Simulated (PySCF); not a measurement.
# C2H6O2Si: core binding energies at several levels of theory, part 2 of 4

PySCF 2.14.0. Atoms count from 0. The steps go on from the part before.

## Step 5: Core holes by ΔSCF: PBE0, X2C

What the job is given:

```
{"job": {"kind": "xps", "xc": "PBE0"}, "charge": 0, "multiplicity": 1}
O      1.009731    -1.371857     1.320693
C      1.735931    -0.494890     0.934152
O      1.368712     0.544198     0.210459
C     -0.009841     0.666612    -0.164400
Si    -1.290641    -0.666324     0.339905
H      2.823024    -0.447409     1.143113
H     -0.357234     1.635825     0.228852
H     -0.027737     0.753803    -1.262686
H     -1.077773    -1.997554    -0.290310
H     -2.521418    -0.081008    -0.301457
H     -1.569476    -0.740553     1.799564
```

With the program's defaults for keys left out, this is: delta-SCF UKS PBE0, pcX-2 on the ionised atom, pcseg-1 elsewhere, spin-free X2C.

What it wrote:

```text
ground state, core basis on atom 0 (O), 135 functions
  cycle   1  E = -519.91629302  |g| = 8.23e-01
  cycle   2  E = -519.57464209  |g| = 1.58e+00
  cycle   3  E = -520.02928194  |g| = 2.46e-01
  cycle   4  E = -520.03956694  |g| = 8.65e-02
  cycle   5  E = -520.04091164  |g| = 8.30e-03
  cycle   6  E = -520.04092567  |g| = 1.77e-03
  cycle   7  E = -520.04092628  |g| = 5.95e-04
  cycle   8  E = -520.04092571  |g| = 1.46e-04
  E(ground) = -520.04086282 Eh
hole in O 1s of atom 0
  cycle   1  E = -499.45581412  |g| = 2.23e+00
  cycle   2  E = -499.02649676  |g| = 2.18e+00
  cycle   3  E = -500.13153023  |g| = 6.29e-01
  cycle   4  E = -500.18812361  |g| = 4.91e-01
  cycle   5  E = -500.27976464  |g| = 4.98e-02
  cycle   6  E = -500.28050995  |g| = 1.55e-02
  cycle   7  E = -500.28062222  |g| = 2.17e-03
  cycle   8  E = -500.28062527  |g| = 7.01e-04
  cycle   9  E = -500.28062628  |g| = 3.73e-04
  E(ion) = -500.28055546 Eh   <S^2> = 0.7597   hole on atom = 1.000   binding energy = 537.705 eV
ground state, core basis on atom 1 (C), 135 functions
  cycle   1  E = -520.01968678  |g| = 7.97e-02
  cycle   2  E = -520.01816518  |g| = 1.06e-01
  cycle   3  E = -520.02008301  |g| = 2.95e-02
  cycle   4  E = -520.02022169  |g| = 1.22e-02
  cycle   5  E = -520.02024923  |g| = 8.53e-04
  cycle   6  E = -520.02024998  |g| = 1.11e-04
  E(ground) = -520.02027487 Eh
hole in C 1s of atom 1
  cycle   1  E = -508.65730089  |g| = 1.51e+00
  cycle   2  E = -506.62294555  |g| = 2.19e+00
  cycle   3  E = -508.99409041  |g| = 5.60e-01
  cycle   4  E = -509.16070320  |g| = 2.65e-01
  cycle   5  E = -509.16276940  |g| = 2.53e-01
  cycle   6  E = -509.18210607  |g| = 1.22e-01
  cycle   7  E = -509.18779274  |g| = 8.43e-03
  cycle   8  E = -509.18785008  |g| = 3.65e-03
  cycle   9  E = -509.18787220  |g| = 2.27e-03
  cycle  10  E = -509.18788544  |g| = 1.55e-03
  cycle  11  E = -509.18789636  |g| = 9.49e-04
  cycle  12  E = -509.18790196  |g| = 5.63e-04
  cycle  13  E = -509.18790488  |g| = 3.19e-04
  E(ion) = -509.18790567 Eh   <S^2> = 0.7763   hole on atom = 1.000   binding energy = 294.764 eV
ground state, core basis on atom 2 (O), 135 functions
  cycle   1  E = -520.04340757  |g| = 9.24e-02
  cycle   2  E = -520.04304683  |g| = 5.46e-02
  cycle   3  E = -520.04297356  |g| = 5.82e-02
  cycle   4  E = -520.04356469  |g| = 9.05e-03
  cycle   5  E = -520.04358160  |g| = 6.99e-04
  cycle   6  E = -520.04357994  |g| = 1.89e-04
  E(ground) = -520.04363465 Eh
hole in O 1s of atom 2
  cycle   1  E = -499.39947655  |g| = 2.24e+00
  cycle   2  E = -498.54585310  |g| = 2.45e+00
  cycle   3  E = -500.00047609  |g| = 7.55e-01
  cycle   4  E = -500.10053080  |g| = 5.73e-01
  cycle   5  E = -500.22183256  |g| = 7.19e-02
  cycle   6  E = -500.22370857  |g| = 2.24e-02
  cycle   7  E = -500.22393582  |g| = 4.13e-03
  cycle   8  E = -500.22394496  |g| = 1.01e-03
  cycle   9  E = -500.22394511  |g| = 3.81e-04
  E(ion) = -500.22396027 Eh   <S^2> = 0.7592   hole on atom = 1.000   binding energy = 539.321 eV
ground state, core basis on atom 3 (C), 135 functions
  cycle   1  E = -520.01565019  |g| = 8.02e-02
  cycle   2  E = -520.01448475  |g| = 9.80e-02
  cycle   3  E = -520.01606228  |g| = 2.94e-02
  cycle   4  E = -520.01617668  |g| = 1.58e-02
  cycle   5  E = -520.01622527  |g| = 9.98e-04
  cycle   6  E = -520.01622618  |g| = 1.80e-04
  E(ground) = -520.01616764 Eh
hole in C 1s of atom 3
  cycle   1  E = -508.73412174  |g| = 1.51e+00
  cycle   2  E = -507.86751544  |g| = 1.94e+00
  cycle   3  E = -509.22046027  |g| = 4.18e-01
  cycle   4  E = -509.23978865  |g| = 3.82e-01
  cycle   5  E = -509.29255650  |g| = 7.98e-02
  cycle   6  E = -509.29508110  |g| = 1.67e-02
  cycle   7  E = -509.29522052  |g| = 4.10e-03
  cycle   8  E = -509.29523008  |g| = 2.65e-03
  cycle   9  E = -509.29523493  |g| = 8.97e-04
  cycle  10  E = -509.29523543  |g| = 2.50e-04
  E(ion) = -509.29519295 Eh   <S^2> = 0.7653   hole on atom = 1.000   binding energy = 291.733 eV
ground state, core basis on atom 4 (Si), 146 functions
  cycle   1  E = -520.07980793  |g| = 2.09e-01
  cycle   2  E = -520.07985138  |g| = 3.06e-02
  cycle   3  E = -520.07983167  |g| = 2.71e-02
  cycle   4  E = -520.07997455  |g| = 7.67e-03
  cycle   5  E = -520.07998528  |g| = 2.30e-03
  cycle   6  E = -520.07998617  |g| = 2.67e-04
  E(ground) = -520.07996951 Eh
hole in Si 1s of atom 4
  cycle   1  E = -451.22758770  |g| = 4.38e+00
  cycle   2  E = -451.71062626  |g| = 1.85e+00
  cycle   3  E = -452.18352586  |g| = 4.92e-01
  cycle   4  E = -452.27177685  |g| = 2.64e-01
  cycle   5  E = -452.29658846  |g| = 1.14e-01
  cycle   6  E = -452.30160360  |g| = 2.46e-02
  cycle   7  E = -452.30180448  |g| = 7.15e-03
  cycle   8  E = -452.30182489  |g| = 1.43e-03
  cycle   9  E = -452.30182495  |g| = 3.42e-04
  E(ion) = -452.30179588 Eh   <S^2> = 0.7519   hole on atom = 1.000   binding energy = 1844.338 eV
hole in Si 2p of atom 4
  cycle   1  E = -515.83832300  |g| = 1.22e+00
  cycle   2  E = -515.90976433  |g| = 8.89e-01
  cycle   3  E = -516.14921383  |g| = 1.63e-01
  cycle   4  E = -516.15837022  |g| = 1.05e-01
  cycle   5  E = -516.16191620  |g| = 3.92e-02
  cycle   6  E = -516.16248705  |g| = 1.29e-02
  cycle   7  E = -516.16255012  |g| = 1.88e-03
  cycle   8  E = -516.16255165  |g| = 6.85e-04
  cycle   9  E = -516.16255250  |g| = 2.35e-04
  E(ion) = -516.16252127 Eh   <S^2> = 0.7531   hole on atom = 1.002   binding energy = 106.599 eV
  2p3/2 = 106.378 eV   2p1/2 = 106.995 eV
```

Wall time 27 s (1 thread of Arm Neoverse V2, shared host); peak memory 0.53 GiB.

The holes in one table. −ε is the ground-state orbital energy:

```csv
hole,stands for,environment,ΔSCF (eV; 2p as the shell's mean),−ε (eV),⟨S²⟩
O1s on O0,O0,ester carbonyl oxygen,537.71,523.3,0.760
C1s on C1,C1,ester carbonyl carbon,294.76,282.2,0.776
O1s on O2,O2,ester alkoxy oxygen,539.32,524.9,0.759
C1s on C3,C3,sp3 CH2 bonded to O and Si,291.73,280.0,0.765
Si1s on Si4,Si4,"silicon bonded to C, 3 H",1844.34,1806.5,0.752
Si2p on Si4,Si4,"silicon bonded to C, 3 H",106.58,99.4,0.753
```

With the spin-orbit splitting: Si4 2p3/2 106.38, 2p1/2 106.99 eV. The table gives each 2p level as the mean over the whole 2p shell (two parts 2p3/2, one part 2p1/2), which differs a little from the single hole in the log.

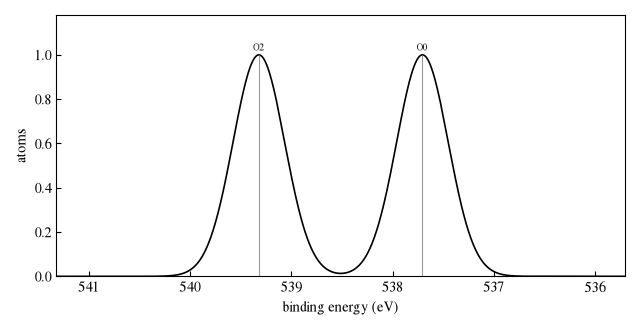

The O1s photoelectron lines, weighted by the number of atoms. Lines are broadened to a width of 0.60 eV (Gaussian).

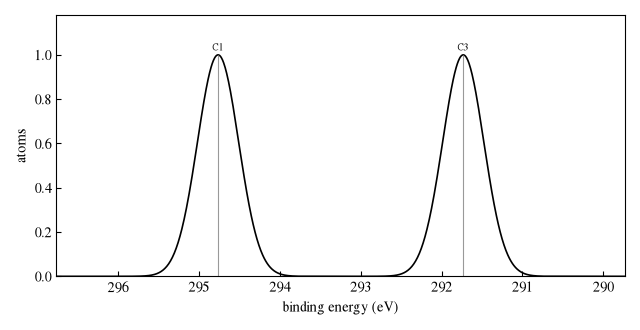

The C1s photoelectron lines, weighted by the number of atoms. Lines are broadened to a width of 0.60 eV (Gaussian).

## Step 6: Core-electron binding energies: PBE, X2C

Same as in step 5 but for these lines:

```diff
@@ -1,2 +1,2 @@
-{"job": {"kind": "xps", "xc": "PBE0"}, "charge": 0, "multiplicity": 1}
+{"job": {"kind": "xps", "xc": "PBE"}, "charge": 0, "multiplicity": 1}
 O      1.009731    -1.371857     1.320693
```

Level: delta-SCF UKS PBE, pcX-2 on the ionised atom, pcseg-1 elsewhere, spin-free X2C.

What it wrote:

```text
ground state, core basis on atom 0 (O), 135 functions
  cycle   1  E = -519.86310980  |g| = 9.10e-01
  cycle   2  E = -518.95298199  |g| = 2.27e+00
  cycle   3  E = -519.95307669  |g| = 5.44e-01
  cycle   4  E = -520.00849325  |g| = 1.73e-01
  cycle   5  E = -520.01395430  |g| = 3.36e-02
  cycle   6  E = -520.01419765  |g| = 1.23e-02
  cycle   7  E = -520.01423405  |g| = 2.98e-03
  cycle   8  E = -520.01423716  |g| = 1.11e-03
  cycle   9  E = -520.01423708  |g| = 2.19e-04
  E(ground) = -520.01416007 Eh
hole in O 1s of atom 0
  cycle   1  E = -499.43936859  |g| = 2.25e+00
  cycle   2  E = -498.16335625  |g| = 2.69e+00
  cycle   3  E = -499.87449950  |g| = 9.62e-01
  cycle   4  E = -499.97759095  |g| = 8.49e-01
  cycle   5  E = -500.26242155  |g| = 8.28e-02
  cycle   6  E = -500.26403218  |g| = 4.96e-02
  cycle   7  E = -500.26515522  |g| = 1.39e-02
  cycle   8  E = -500.26524940  |g| = 3.30e-03
  cycle   9  E = -500.26525456  |g| = 8.60e-04
  cycle  10  E = -500.26525475  |g| = 1.86e-04
  E(ion) = -500.26516744 Eh   <S^2> = 0.7579   hole on atom = 1.000   binding energy = 537.397 eV
ground state, core basis on atom 1 (C), 135 functions
  cycle   1  E = -519.99237293  |g| = 9.37e-02
  cycle   2  E = -519.98779745  |g| = 1.66e-01
  cycle   3  E = -519.99238051  |g| = 5.88e-02
  cycle   4  E = -519.99286287  |g| = 3.20e-02
  cycle   5  E = -519.99305981  |g| = 3.04e-03
  cycle   6  E = -519.99306322  |g| = 3.84e-04
  E(ground) = -519.99310226 Eh
hole in C 1s of atom 1
  cycle   1  E = -508.65336112  |g| = 1.52e+00
  cycle   2  E = -505.68825765  |g| = 2.69e+00
  cycle   3  E = -508.96574523  |g| = 6.12e-01
  cycle   4  E = -508.80088990  |g| = 6.88e-01
  cycle   5  E = -509.14331056  |g| = 2.97e-01
  cycle   6  E = -509.15212496  |g| = 2.91e-01
  cycle   7  E = -509.18300151  |g| = 1.08e-01
  cycle   8  E = -509.18937176  |g| = 2.88e-02
  cycle   9  E = -509.18981259  |g| = 1.22e-02
  cycle  10  E = -509.18987690  |g| = 4.05e-03
  cycle  11  E = -509.18989088  |g| = 6.85e-04
  cycle  12  E = -509.18989034  |g| = 1.28e-04
  E(ion) = -509.18990962 Eh   <S^2> = 0.7664   hole on atom = 1.000   binding energy = 293.970 eV
ground state, core basis on atom 2 (O), 135 functions
  cycle   1  E = -520.01563501  |g| = 1.15e-01
  cycle   2  E = -520.01401370  |g| = 1.01e-01
  cycle   3  E = -520.01313045  |g| = 1.21e-01
  cycle   4  E = -520.01573513  |g| = 2.83e-02
  cycle   5  E = -520.01588560  |g| = 1.14e-03
  cycle   6  E = -520.01588534  |g| = 5.05e-04
  cycle   7  E = -520.01588496  |g| = 1.77e-04
  E(ground) = -520.01596123 Eh
hole in O 1s of atom 2
  cycle   1  E = -499.38118796  |g| = 2.26e+00
  cycle   2  E = -496.29834262  |g| = 3.37e+00
  cycle   3  E = -499.48909624  |g| = 1.22e+00
  cycle   4  E = -499.81961393  |g| = 9.89e-01
  cycle   5  E = -500.15294718  |g| = 3.23e-01
  cycle   6  E = -500.20218913  |g| = 1.12e-01
  cycle   7  E = -500.20697722  |g| = 2.25e-02
  cycle   8  E = -500.20720878  |g| = 4.90e-03
  cycle   9  E = -500.20722249  |g| = 1.28e-03
  cycle  10  E = -500.20722419  |g| = 2.03e-04
  E(ion) = -500.20725351 Eh   <S^2> = 0.7575   hole on atom = 1.000   binding energy = 539.022 eV
ground state, core basis on atom 3 (C), 135 functions
  cycle   1  E = -519.98855529  |g| = 9.22e-02
  cycle   2  E = -519.98524298  |g| = 1.46e-01
  cycle   3  E = -519.98845243  |g| = 6.07e-02
  cycle   4  E = -519.98889236  |g| = 3.78e-02
  cycle   5  E = -519.98917805  |g| = 2.82e-03
  cycle   6  E = -519.98918067  |g| = 5.79e-04
  cycle   7  E = -519.98918049  |g| = 6.89e-05
  E(ground) = -519.98911742 Eh
hole in C 1s of atom 3
  cycle   1  E = -508.72089448  |g| = 1.52e+00
  cycle   2  E = -505.66242062  |g| = 2.79e+00
  cycle   3  E = -508.43528010  |g| = 1.42e+00
  cycle   4  E = -509.16996014  |g| = 5.51e-01
  cycle   5  E = -509.26687368  |g| = 2.04e-01
  cycle   6  E = -509.28257368  |g| = 5.77e-02
  cycle   7  E = -509.28422721  |g| = 1.21e-02
  cycle   8  E = -509.28425829  |g| = 8.90e-03
  cycle   9  E = -509.28428788  |g| = 8.72e-04
  cycle  10  E = -509.28428799  |g| = 2.42e-04
  E(ion) = -509.28425578 Eh   <S^2> = 0.7624   hole on atom = 1.000   binding energy = 291.294 eV
ground state, core basis on atom 4 (Si), 146 functions
  cycle   1  E = -520.05398168  |g| = 2.68e-01
  cycle   2  E = -520.05394124  |g| = 4.76e-02
  cycle   3  E = -520.05369936  |g| = 5.01e-02
  cycle   4  E = -520.05415496  |g| = 1.86e-02
  cycle   5  E = -520.05422070  |g| = 7.43e-03
  cycle   6  E = -520.05423040  |g| = 1.25e-03
  cycle   7  E = -520.05423209  |g| = 3.27e-04
  E(ground) = -520.05421621 Eh
hole in Si 1s of atom 4
  cycle   1  E = -451.23520354  |g| = 4.42e+00
  cycle   2  E = -451.09375522  |g| = 2.37e+00
  cycle   3  E = -451.83570863  |g| = 9.28e-01
  cycle   4  E = -452.20598647  |g| = 5.20e-01
  cycle   5  E = -452.27320198  |g| = 3.32e-01
  cycle   6  E = -452.31281757  |g| = 1.26e-01
  cycle   7  E = -452.31851633  |g| = 3.24e-02
  cycle   8  E = -452.31893296  |g| = 7.27e-03
  cycle   9  E = -452.31895980  |g| = 1.25e-03
  cycle  10  E = -452.31896126  |g| = 5.20e-04
  cycle  11  E = -452.31896045  |g| = 1.87e-04
  E(ion) = -452.31893424 Eh   <S^2> = 0.7515   hole on atom = 1.000   binding energy = 1843.171 eV
hole in Si 2p of atom 4
  cycle   1  E = -515.82178653  |g| = 1.23e+00
  cycle   2  E = -515.54975252  |g| = 1.26e+00
  cycle   3  E = -516.08518321  |g| = 3.52e-01
  cycle   4  E = -516.13821381  |g| = 1.75e-01
  cycle   5  E = -516.14621209  |g| = 8.66e-02
  cycle   6  E = -516.14865139  |g| = 4.62e-02
  cycle   7  E = -516.14949065  |g| = 1.01e-02
  cycle   8  E = -516.14953314  |g| = 1.44e-03
  cycle   9  E = -516.14953419  |g| = 4.82e-04
  E(ion) = -516.14950833 Eh   <S^2> = 0.7519   hole on atom = 1.002   binding energy = 106.253 eV
  2p3/2 = 106.027 eV   2p1/2 = 106.650 eV
```

Wall time 15 s (1 thread of Arm Neoverse V2, shared host); peak memory 0.53 GiB.

Binding energies by hole, beside the orbital energy of the ground state; the difference holds orbital relaxation and, for a density functional, its self-interaction error:

```csv
hole,stands for,environment,ΔSCF (eV; 2p as the shell's mean),−ε (eV),⟨S²⟩
O1s on O0,O0,ester carbonyl oxygen,537.40,510.8,0.758
C1s on C1,C1,ester carbonyl carbon,293.97,272.7,0.766
O1s on O2,O2,ester alkoxy oxygen,539.02,512.5,0.757
C1s on C3,C3,sp3 CH2 bonded to O and Si,291.29,270.8,0.762
Si1s on Si4,Si4,"silicon bonded to C, 3 H",1843.17,1783.3,0.751
Si2p on Si4,Si4,"silicon bonded to C, 3 H",106.23,93.9,0.752
```

With the spin-orbit splitting: Si4 2p3/2 106.03, 2p1/2 106.65 eV. The table gives each 2p level as the mean over the whole 2p shell (two parts 2p3/2, one part 2p1/2), which differs a little from the single hole in the log.

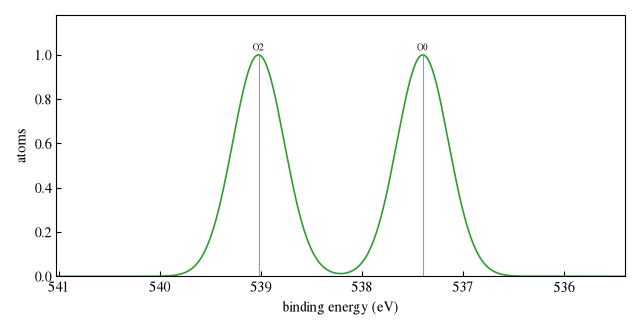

The O1s photoelectron lines, weighted by the number of atoms. Lines are broadened to a width of 0.60 eV (Gaussian).

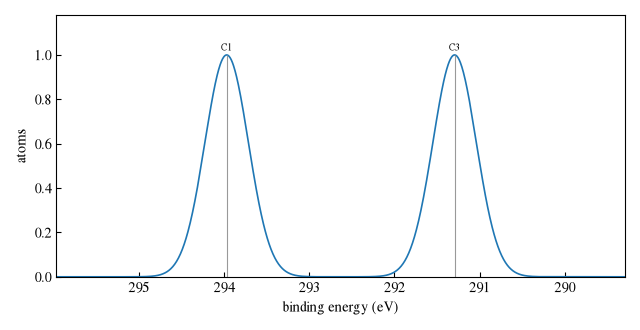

The C1s photoelectron lines, weighted by the number of atoms. Lines are broadened to a width of 0.60 eV (Gaussian).

## Step 7: Core-electron binding energies: HF, X2C

Same as in step 6 but for these lines:

```diff
@@ -1,2 +1,2 @@
-{"job": {"kind": "xps", "xc": "PBE"}, "charge": 0, "multiplicity": 1}
+{"job": {"kind": "xps", "xc": "HF"}, "charge": 0, "multiplicity": 1}
 O      1.009731    -1.371857     1.320693
```

With the program's defaults for keys left out, this is: delta-SCF UKS HF, pcX-2 on the ionised atom, pcseg-1 elsewhere, spin-free X2C.

What it wrote:

```text
ground state, core basis on atom 0 (O), 135 functions
  cycle   1  E = -518.37200823  |g| = 7.97e-01
  cycle   2  E = -518.46690904  |g| = 5.58e-01
  cycle   3  E = -518.52031184  |g| = 8.01e-02
  cycle   4  E = -518.52214686  |g| = 3.49e-02
  cycle   5  E = -518.52247530  |g| = 8.20e-03
  cycle   6  E = -518.52251230  |g| = 4.31e-03
  cycle   7  E = -518.52252430  |g| = 1.49e-03
  cycle   8  E = -518.52252595  |g| = 3.70e-04
  E(ground) = -518.52252595 Eh
hole in O 1s of atom 0
  cycle   1  E = -497.93966010  |g| = 2.20e+00
  cycle   2  E = -498.44586803  |g| = 1.20e+00
  cycle   3  E = -498.75334629  |g| = 1.33e-01
  cycle   4  E = -498.75895082  |g| = 5.29e-02
  cycle   5  E = -498.76010996  |g| = 1.79e-02
  cycle   6  E = -498.76043789  |g| = 7.58e-03
  cycle   7  E = -498.76050113  |g| = 2.70e-03
  cycle   8  E = -498.76051500  |g| = 1.45e-03
  cycle   9  E = -498.76052103  |g| = 9.00e-04
  cycle  10  E = -498.76052392  |g| = 6.52e-04
  cycle  11  E = -498.76052615  |g| = 3.72e-04
  E(ion) = -498.76052615 Eh   <S^2> = 0.7709   hole on atom = 1.000   binding energy = 537.751 eV
ground state, core basis on atom 1 (C), 135 functions
  cycle   1  E = -518.50147633  |g| = 4.64e-02
  cycle   2  E = -518.50168694  |g| = 2.85e-02
  cycle   3  E = -518.50182455  |g| = 4.98e-03
  cycle   4  E = -518.50182971  |g| = 1.08e-03
  cycle   5  E = -518.50182997  |g| = 3.30e-04
  E(ground) = -518.50182997 Eh
hole in C 1s of atom 1
  cycle   1  E = -507.09852604  |g| = 1.48e+00
  cycle   2  E = -507.36254647  |g| = 8.99e-01
  cycle   3  E = -507.59924510  |g| = 2.20e-01
  cycle   4  E = -507.61603310  |g| = 6.70e-02
  cycle   5  E = -507.61832727  |g| = 2.84e-02
  cycle   6  E = -507.61956636  |g| = 2.53e-02
  cycle   7  E = -507.62115917  |g| = 2.38e-02
  cycle   8  E = -507.62136750  |g| = 2.40e-02
  cycle   9  E = -507.61708318  |g| = 1.74e-02
  cycle  10  E = -507.61594149  |g| = 1.03e-02
  cycle  11  E = -507.61583409  |g| = 6.31e-03
  cycle  12  E = -507.61585896  |g| = 4.18e-03
  cycle  13  E = -507.61594214  |g| = 2.61e-03
  cycle  14  E = -507.61594871  |g| = 2.33e-03
  cycle  15  E = -507.61595193  |g| = 7.30e-04
  cycle  16  E = -507.61595394  |g| = 2.71e-04
  E(ion) = -507.61595394 Eh   <S^2> = 0.8526   hole on atom = 1.000   binding energy = 296.220 eV
ground state, core basis on atom 2 (O), 135 functions
  cycle   1  E = -518.52723398  |g| = 3.79e-02
  cycle   2  E = -518.52734812  |g| = 1.07e-02
  cycle   3  E = -518.52736270  |g| = 6.40e-03
  cycle   4  E = -518.52736957  |g| = 6.30e-04
  cycle   5  E = -518.52736969  |g| = 2.96e-04
  E(ground) = -518.52736969 Eh
hole in O 1s of atom 2
  cycle   1  E = -497.88808214  |g| = 2.21e+00
  cycle   2  E = -498.36442694  |g| = 1.23e+00
  cycle   3  E = -498.69850655  |g| = 1.62e-01
  cycle   4  E = -498.70548487  |g| = 7.78e-02
  cycle   5  E = -498.70773927  |g| = 1.70e-02
  cycle   6  E = -498.70805329  |g| = 7.24e-03
  cycle   7  E = -498.70812310  |g| = 2.85e-03
  cycle   8  E = -498.70813864  |g| = 1.71e-03
  cycle   9  E = -498.70814780  |g| = 1.48e-03
  cycle  10  E = -498.70815787  |g| = 1.35e-03
  cycle  11  E = -498.70817737  |g| = 1.11e-03
  cycle  12  E = -498.70820635  |g| = 5.98e-04
  cycle  13  E = -498.70821168  |g| = 2.70e-04
  E(ion) = -498.70821168 Eh   <S^2> = 0.7779   hole on atom = 1.000   binding energy = 539.307 eV
ground state, core basis on atom 3 (C), 135 functions
  cycle   1  E = -518.49705133  |g| = 4.65e-02
  cycle   2  E = -518.49726896  |g| = 2.77e-02
  cycle   3  E = -518.49740098  |g| = 4.34e-03
  cycle   4  E = -518.49740484  |g| = 1.34e-03
  cycle   5  E = -518.49740522  |g| = 3.22e-04
  E(ground) = -518.49740522 Eh
hole in C 1s of atom 3
  cycle   1  E = -507.20289068  |g| = 1.49e+00
  cycle   2  E = -507.53942206  |g| = 8.10e-01
  cycle   3  E = -507.75345655  |g| = 1.24e-01
  cycle   4  E = -507.75963768  |g| = 3.53e-02
  cycle   5  E = -507.76038377  |g| = 1.84e-02
  cycle   6  E = -507.76086366  |g| = 1.19e-02
  cycle   7  E = -507.76118822  |g| = 6.68e-03
  cycle   8  E = -507.76129611  |g| = 2.92e-03
  cycle   9  E = -507.76131584  |g| = 1.45e-03
  cycle  10  E = -507.76132075  |g| = 7.71e-04
  cycle  11  E = -507.76132237  |g| = 2.67e-04
  E(ion) = -507.76132237 Eh   <S^2> = 0.7952   hole on atom = 1.000   binding energy = 292.144 eV
ground state, core basis on atom 4 (Si), 146 functions
  cycle   1  E = -518.56145643  |g| = 7.29e-02
  cycle   2  E = -518.56165415  |g| = 8.38e-03
  cycle   3  E = -518.56166718  |g| = 3.28e-03
  cycle   4  E = -518.56166981  |g| = 8.83e-04
  cycle   5  E = -518.56167009  |g| = 3.40e-04
  E(ground) = -518.56167009 Eh
hole in Si 1s of atom 4
  cycle   1  E = -449.62191902  |g| = 4.32e+00
  cycle   2  E = -450.57157370  |g| = 1.00e+00
  cycle   3  E = -450.66634514  |g| = 8.35e-02
  cycle   4  E = -450.66809517  |g| = 2.84e-02
  cycle   5  E = -450.66841627  |g| = 8.89e-03
  cycle   6  E = -450.66847387  |g| = 3.57e-03
  cycle   7  E = -450.66849494  |g| = 2.04e-03
  cycle   8  E = -450.66850388  |g| = 1.11e-03
  cycle   9  E = -450.66850734  |g| = 4.71e-04
  E(ion) = -450.66850734 Eh   <S^2> = 0.7550   hole on atom = 1.000   binding energy = 1847.467 eV
hole in Si 2p of atom 4
  cycle   1  E = -514.33458801  |g| = 1.20e+00
  cycle   2  E = -514.62285831  |g| = 3.90e-01
  cycle   3  E = -514.64940995  |g| = 3.48e-02
  cycle   4  E = -514.64998026  |g| = 2.11e-02
  cycle   5  E = -514.65021591  |g| = 7.81e-03
  cycle   6  E = -514.65030964  |g| = 4.22e-03
  cycle   7  E = -514.65035198  |g| = 2.10e-03
  cycle   8  E = -514.65036146  |g| = 9.11e-04
  cycle   9  E = -514.65036338  |g| = 3.22e-04
  E(ion) = -514.65036338 Eh   <S^2> = 0.7620   hole on atom = 1.002   binding energy = 106.432 eV
  2p3/2 = 106.227 eV   2p1/2 = 106.821 eV
```

Run time: 16 s. Hardware: 1 thread of Arm Neoverse V2, shared host; peak memory 0.53 GiB.

Binding energies by hole, beside the orbital energy of the ground state; the difference holds orbital relaxation and, for a density functional, its self-interaction error:

```csv
hole,stands for,environment,ΔSCF (eV; 2p as the shell's mean),−ε (eV),⟨S²⟩
O1s on O0,O0,ester carbonyl oxygen,537.75,560.1,0.771
C1s on C1,C1,ester carbonyl carbon,296.22 (doubtful),310.3,0.853
O1s on O2,O2,ester alkoxy oxygen,539.31,561.6,0.778
C1s on C3,C3,sp3 CH2 bonded to O and Si,292.14,307.3,0.795
Si1s on Si4,Si4,"silicon bonded to C, 3 H",1847.47,1875.9,0.755
Si2p on Si4,Si4,"silicon bonded to C, 3 H",106.43,115.0,0.762
```

Doubtful: the ion did not converge, its hole moved, or its ⟨S²⟩ is well above 0.75.

With the spin-orbit splitting: Si4 2p3/2 106.23, 2p1/2 106.82 eV. The table gives each 2p level as the mean over the whole 2p shell (two parts 2p3/2, one part 2p1/2), which differs a little from the single hole in the log.

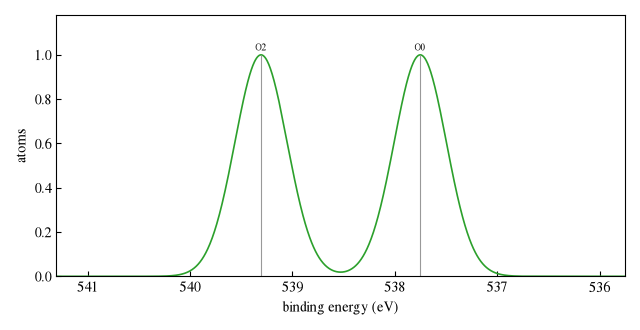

The O1s photoelectron lines, weighted by the number of atoms. Lines are broadened to a width of 0.60 eV (Gaussian).

(Part 2 of 4 ends here.)
